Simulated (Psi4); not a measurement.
# C4H2N (3-cyano propargyl radical): UB2PLYP/cc-pVDZ (density fitting for correlation)

What is the vertical ionisation energy of C4H2N (3-cyano propargyl radical) at UB2PLYP/cc-pVDZ (density fitting for correlation)? 

The results are computed with Psi4 1.11.

1 further run of the same task is left out (set aside as unsound or not needed). Runs told in other sessions of the task aren't counted.

## Step 1: The molecule

C4H2N: 7 atoms, total charge 0, spin state doublet. As SMILES, `[CH2]C#CC#N`. The coordinates come from a PBE0-D4/def2-TZVP relaxation.

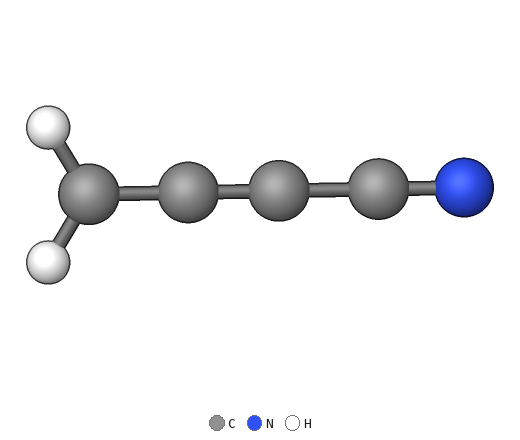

The structure, seen from a chosen angle (carbon grey, nitrogen blue, hydrogen white).

## Step 2: A single-point energy at UB2PLYP/cc-pVDZ (density fitting for correlation)

calc.dat

```
memory 2200 MB

molecule m {
  0 2
  C     -0.701580     1.011680     1.160530
  C     -0.142800     0.206020     0.236250
  C      0.367910    -0.530380    -0.608550
  C      0.928280    -1.338610    -1.535550
  N      1.409810    -2.033040    -2.332040
  H     -1.626620     0.732290     1.650610
  H     -0.235000     1.952040     1.428770
  symmetry c1
  no_reorient
  no_com
}

set {
  basis cc-pVDZ
  reference uks
  puream true
  e_convergence 1e-09
  d_convergence 1e-08
  scf_type pk
  dft_radial_points 99
  dft_spherical_points 590
  num_frozen_docc 5
  maxiter 100
}

energy("b2plyp")
```

Started as:

```sh
psi4 -i calc.dat -o calc.out -n 1
```

calc.out:

```text
Psi4 1.11 release

   => Loading Basis Set <=

    Name: CC-PVDZ
    Role: ORBITAL
    Keyword: BASIS

         ---------------------------------------------------------
                                   SCF
                              UKS Reference
                        1 Threads,   2098 MiB Core
         ---------------------------------------------------------

  ==> Geometry <==

    Molecular point group: c1
    Full point group: C1

    Geometry (in Angstrom), charge = 0, multiplicity = 2:

       Center              X                  Y                   Z               Mass
    ------------   -----------------  -----------------  -----------------  -----------------
         C           -0.701580000000     1.011680000000     1.160530000000    12.000000000000
         C           -0.142800000000     0.206020000000     0.236250000000    12.000000000000
         C            0.367910000000    -0.530380000000    -0.608550000000    12.000000000000
         C            0.928280000000    -1.338610000000    -1.535550000000    12.000000000000
         N            1.409810000000    -2.033040000000    -2.332040000000    14.003074004430
         H           -1.626620000000     0.732290000000     1.650610000000     1.007825032230
         H           -0.235000000000     1.952040000000     1.428770000000     1.007825032230

  Running in c1 symmetry.

  Rotational constants: A =      9.63075  B =      0.06078  C =      0.06039 [cm^-1]
  Rotational constants: A = 288722.76678  B =   1821.99568  C =   1810.57001 [MHz]
  Nuclear repulsion =  115.365742552102560

  Charge       = 0
  Multiplicity = 2
  Electrons    = 33
  Nalpha       = 17
  Nbeta        = 16

  ==> Algorithm <==

  SCF Algorithm Type is PK.
  DIIS enabled.
  MOM disabled.
  Fractional occupation disabled.
  Guess Type is SAD.
  Energy threshold   = 1.00e-09
  Density threshold  = 1.00e-08
  Integral threshold = 1.00e-12

  ==> Primary Basis <==

  Basis Set: CC-PVDZ
    Blend: CC-PVDZ
    Number of shells: 36
    Number of basis functions: 80
    Number of Cartesian functions: 85
    Spherical Harmonics?: true
    Max angular momentum: 2

  ==> DFT Potential <==

   => LibXC <=

    Version 7.1.2

   => Composite Functional: B2PLYP <=

    B2PLYP Double Hybrid Exchange-Correlation Functional

    Deriv               =              1
    GGA                 =           TRUE
    Meta                =          FALSE

    Exchange Hybrid     =           TRUE
    MP2 Hybrid          =           TRUE

   => Exchange Functionals <=

    0.4700     XC_GGA_X_B88

   => Exact (HF) Exchange <=

    0.5300               HF

   => Correlation Functionals <=

    0.7300     XC_GGA_C_LYP

   => MP2 Correlation <=

    0.2700       MP2

   => LibXC Density Thresholds  <==

    XC_GGA_C_LYP:  1.00E-14
    XC_GGA_X_B88:  1.00E-15

   => Molecular Quadrature <=

    Radial Scheme          =       TREUTLER
    Pruning Scheme         =           NONE
    Nuclear Scheme         =       TREUTLER

    Blocking Scheme        =         OCTREE
    BS radius alpha        =              1
    Pruning alpha          =              1
    Radial Points          =             99
    Spherical Points       =            590
    Total Points           =         385637
    Total Blocks           =           2805
    Max Points             =            256
    Max Functions          =             80
    Weights Tolerance      =       1.00E-15

  ==> Integral Setup <==

  Using in-core PK algorithm.
   Calculation information:
      Number of atoms:                   7
      Number of AO shells:              36
      Number of primitives:            120
      Number of atomic orbitals:        85
      Number of basis functions:        80

      Integral cutoff                 1.00e-12
      Number of threads:                 1

  Performing in-core PK
  Using 10500840 doubles for integral storage.
  We computed 195400 shell quartets total.
  Whereas there are 222111 unique shell quartets.

  ==> DiskJK: Disk-Based J/K Matrices <==

    J tasked:                  Yes
    K tasked:                  Yes
    wK tasked:                  No
    Memory [MiB]:              839
    Schwarz Cutoff:          1E-12

  Cached 100.0% of DFT collocation blocks in 0.717 [GiB].

  Minimum eigenvalue in the overlap matrix is 9.4845983865E-05.
  Reciprocal condition number of the overlap matrix is 2.1202738587E-05.
    Using symmetric orthogonalization.

  ==> Pre-Iterations <==

  SCF Guess: Superposition of Atomic Densities via on-the-fly atomic UHF (no occupation information).

   -------------------------
    Irrep   Nso     Nmo
   -------------------------
     A         80      80
   -------------------------
    Total      80      80
   -------------------------

  ==> Iterations <==

                        Total Energy        Delta E     RMS |[F,P]|

   @UKS iter SAD:  -206.84334099888218   -2.06843e+02   0.00000e+00
   @UKS iter   1:  -207.71801250861898   -8.74672e-01   5.51351e-03 ADIIS/DIIS
   @UKS iter   2:  -207.75044466891586   -3.24322e-02   5.36214e-03 ADIIS/DIIS
   @UKS iter   3:  -207.82479695390037   -7.43523e-02   1.93038e-03 ADIIS/DIIS
   @UKS iter   4:  -207.83692114787041   -1.21242e-02   3.37913e-04 ADIIS/DIIS
   @UKS iter   5:  -207.83808895616261   -1.16781e-03   1.91788e-04 ADIIS/DIIS
   @UKS iter   6:  -207.83849893124199   -4.09975e-04   1.14107e-04 ADIIS/DIIS
   @UKS iter   7:  -207.83878410506711   -2.85174e-04   7.56897e-05 DIIS
   @UKS iter   8:  -207.83887029507349   -8.61900e-05   5.14496e-05 DIIS
   @UKS iter   9:  -207.83896060899809   -9.03139e-05   3.43863e-05 DIIS
   @UKS iter  10:  -207.83902612780744   -6.55188e-05   1.77432e-05 DIIS
   @UKS iter  11:  -207.83903954008616   -1.34123e-05   7.01569e-06 DIIS
   @UKS iter  12:  -207.83904096248349   -1.42240e-06   3.48419e-06 DIIS
   @UKS iter  13:  -207.83904134313644   -3.80653e-07   1.09530e-06 DIIS
   @UKS iter  14:  -207.83904137489495   -3.17585e-08   5.12955e-07 DIIS
   @UKS iter  15:  -207.83904138023146   -5.33652e-09   2.31616e-07 DIIS
   @UKS iter  16:  -207.83904138140531   -1.17385e-09   1.30581e-07 DIIS
   @UKS iter  17:  -207.83904138164723   -2.41926e-10   9.71256e-08 DIIS
   @UKS iter  18:  -207.83904138177661   -1.29376e-10   4.17737e-08 DIIS
   @UKS iter  19:  -207.83904138181802   -4.14104e-11   2.92971e-08 DIIS
   @UKS iter  20:  -207.83904138183024   -1.22213e-11   1.38964e-08 DIIS
   @UKS iter  21:  -207.83904138183254   -2.30216e-12   8.56936e-09 DIIS
  Energy and wave function converged.

  ==> Post-Iterations <==

   Electrons on quadrature grid:
      Nalpha   =   17.0000000090 ; deviation = 9.030e-09
      Nbeta    =   16.0000000030 ; deviation = 3.014e-09
      Ntotal   =   33.0000000120 ; deviation = 1.204e-08

   @Spin Contamination Metric:   1.107505490E-01
   @S^2 Expected:                7.500000000E-01
   @S^2 Observed:                8.607505490E-01
   @S   Expected:                5.000000000E-01
   @S   Observed:                5.000000000E-01

    Orbital Energies [Eh]
    ---------------------

    Alpha Occupied:

       1A    -14.881606     2A    -10.693529     3A    -10.692621
       4A    -10.690155     5A    -10.686665     6A     -1.066239
       7A     -0.959015     8A     -0.878993     9A     -0.748960
      10A     -0.594266    11A     -0.554480    12A     -0.483406
      13A     -0.472022    14A     -0.458572    15A     -0.412395
      16A     -0.345324    17A     -0.299402

    Alpha Virtual:

      18A      0.007254    19A      0.047850    20A      0.108113
      21A      0.159635    22A      0.234250    23A      0.244660
      24A      0.247588    25A      0.286147    26A      0.357240
      27A      0.424895    28A      0.492008    29A      0.512521
      30A      0.518196    31A      0.538317    32A      0.545508
      33A      0.598528    34A      0.640259    35A      0.668359
      36A      0.693578    37A      0.728518    38A      0.778087
      39A      0.785888    40A      0.893473    41A      0.948584
      42A      0.954391    43A      0.960402    44A      0.999469
      45A      1.000235    46A      1.013250    47A      1.043061
      48A      1.091889    49A      1.118653    50A      1.213357
      51A      1.227286    52A      1.261002    53A      1.285348
      54A      1.359379    55A      1.434628    56A      1.471089
      57A      1.505794    58A      1.542389    59A      1.606195
      60A      1.619607    61A      1.672319    62A      1.704011
      63A      1.794954    64A      1.901478    65A      1.978928
      66A      1.996176    67A      1.999686    68A      2.018049
      69A      2.022375    70A      2.325843    71A      2.355722
      72A      2.359319    73A      2.510402    74A      2.667876
      75A      2.722237    76A      2.914626    77A      2.965877
      78A      3.172979    79A      3.198944    80A      3.291159

    Beta Occupied:

       1A    -14.872220     2A    -10.698542     3A    -10.695629
       4A    -10.681091     5A    -10.676865     6A     -1.050599
       7A     -0.946986     8A     -0.843046     9A     -0.744743
      10A     -0.587866    11A     -0.550320    12A     -0.457285
      13A     -0.450612    14A     -0.448678    15A     -0.370962
      16A     -0.338910

    Beta Virtual:

      17A     -0.069821    18A      0.006945    19A      0.082238
      20A      0.115309    21A      0.163100    22A      0.238955
      23A      0.250132    24A      0.279194    25A      0.288326
      26A      0.363625    27A      0.426978    28A      0.508493
      29A      0.510952    30A      0.537655    31A      0.549900
      32A      0.566205    33A      0.590044    34A      0.651419
      35A      0.671716    36A      0.701131    37A      0.736441
      38A      0.783499    39A      0.801611    40A      0.899493
      41A      0.953495    42A      0.972851    43A      0.983758
      44A      1.005008    45A      1.008069    46A      1.027996
      47A      1.062428    48A      1.113301    49A      1.124618
      50A      1.203064    51A      1.216047    52A      1.269417
      53A      1.287685    54A      1.362383    55A      1.454409
      56A      1.486701    57A      1.517610    58A      1.541978
      59A      1.605309    60A      1.618580    61A      1.675303
      62A      1.712492    63A      1.820023    64A      1.920962
      65A      1.999948    66A      2.003825    67A      2.013646
      68A      2.040095    69A      2.045289    70A      2.327320
      71A      2.358284    72A      2.375059    73A      2.515405
      74A      2.671234    75A      2.726671    76A      2.921170
      77A      2.978583    78A      3.176009    79A      3.200277
      80A      3.295860

    Final Occupation by Irrep:
              A
    DOCC [    16 ]
    SOCC [     1 ]
    NA   [    17 ]
    NB   [    16 ]

  @UKS Final Energy:  -207.83904138183254

   => Energetics <=

    Nuclear Repulsion Energy =            115.3657425521025601
    One-Electron Energy =                -507.0020310850792384
    Two-Electron Energy =                 197.7860701684654714
    DFT Exchange-Correlation Energy =     -13.9888230173213621
    Empirical Dispersion Energy =           0.0000000000000000
    VV10 Nonlocal Energy =                  0.0000000000000000
    Total Energy =                       -207.8390413818325442

  UHF NO Occupations:
  HONO-2 :   15  A 1.9902088
  HONO-1 :   16  A 1.9658754
  HONO-0 :   17  A 1.0000000
  LUNO+0 :   18  A 0.0341246
  LUNO+1 :   19  A 0.0097912
  LUNO+2 :   20  A 0.0078717
  LUNO+3 :   21  A 0.0015569

Computation Completed

Properties will be evaluated at   0.000000,   0.000000,   0.000000 [a0]

Properties computed using the SCF density matrix

 Multipole Moments:

 ------------------------------------------------------------------------------------
     Multipole            Electronic (a.u.)      Nuclear  (a.u.)        Total (a.u.)
 ------------------------------------------------------------------------------------

 L = 1.  Multiply by 2.5417464519 to convert [e a0] to [Debye]
 Dipole X            :        -20.9739571           20.2539145           -0.7200426
 Dipole Y            :         30.2434493          -29.2051315            1.0383179
 Dipole Z            :         34.6936574          -33.5026143            1.1910430
 Magnitude           :                                                    1.7364184

 ------------------------------------------------------------------------------------

	total time  =         33 seconds =       0.55 minutes

   => Loading Basis Set <=

    Name: (CC-PVDZ AUX)
    Role: RIFIT
    Keyword: DF_BASIS_MP2

	 --------------------------------------------------------
	                          DF-MP2
	      2nd-Order Density-Fitted Moller-Plesset Theory
	              UMP2 Wavefunction,   1 Threads

	 --------------------------------------------------------

	 --------------------------------------------------------
	                 NBF =    80, NAUX =   308
	 --------------------------------------------------------
	   CLASS    FOCC     OCC    AOCC    AVIR     VIR    FVIR
	   ALPHA       5      17      12      63      63       0
	    BETA       5      16      11      64      64       0
	 --------------------------------------------------------

	-----------------------------------------------------------
	 ==================> DF-MP2 Energies <====================
	-----------------------------------------------------------
	 Reference Energy          =    -207.8390413818325442 [Eh]
	 Singles Energy            =      -0.0000000000000000 [Eh]
	 Same-Spin Energy          =      -0.2135839015009287 [Eh]
	 Opposite-Spin Energy      =      -0.5723981529720282 [Eh]
	 Correlation Energy        =      -0.7859820544729570 [Eh]
	 Total Energy              =    -208.6250234363054972 [Eh]
	-----------------------------------------------------------
	 ================> DF-SCS-MP2 Energies <==================
	-----------------------------------------------------------
	 SCS Same-Spin Scale       =       0.3333333333333333 [-]
	 SCS Opposite-Spin Scale   =       1.2000000000000000 [-]
	 SCS Same-Spin Energy      =      -0.0711946338336429 [Eh]
	 SCS Opposite-Spin Energy  =      -0.6868777835664338 [Eh]
	 SCS Correlation Energy    =      -0.7580724174000767 [Eh]
	 SCS Total Energy          =    -208.5971137992326305 [Eh]
	-----------------------------------------------------------

    B2PLYP Energy Summary
    ---------------------
    DFT Reference Energy                  =  -207.8390413818325442
    Scaled MP2 Correlation                =    -0.2122151547076984
    @Final double-hybrid DFT total energy =  -208.0512565365402509

	total time  =          0 seconds =       0.00 minutes

    Psi4 run time: 0:00:33.44
```

Wall time 35 s (1 thread of Intel Xeon Platinum 8488C (Sapphire Rapids), shared host); peak memory 1.1 GiB.

[end of part 1 of 2]
